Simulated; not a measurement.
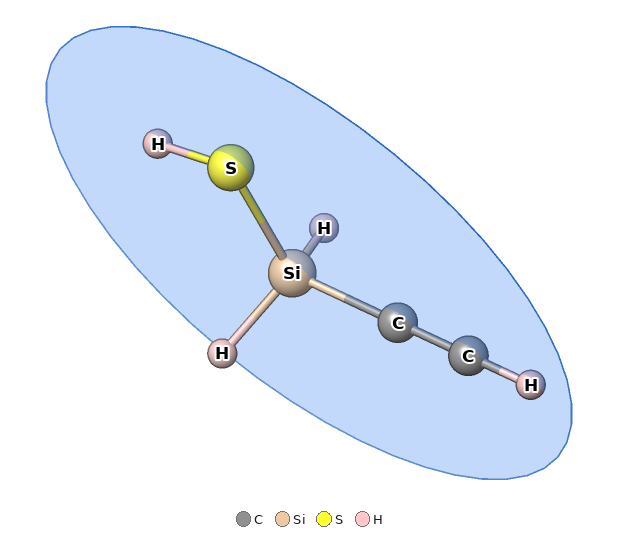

All proper rotation axes (lines) and mirror planes (discs) of the structure are drawn in. Atoms fade into the background with distance from the viewer. The computed structure is the end point of a PBE-D4/def2-SVP optimisation. No frequency run is at hand to confirm it as a minimum.

Question: Name the symmetry elements and the point group.

Answer: It has 1 mirror plane. Point group Cs. The group has 2 operations. The geometry is achiral, and symmetry allows a dipole moment.

The calculation behind this (8 atoms in its input) took 8 s (wall time) on 2 threads of Arm Neoverse V1. The host was shared, and the program was a development build.
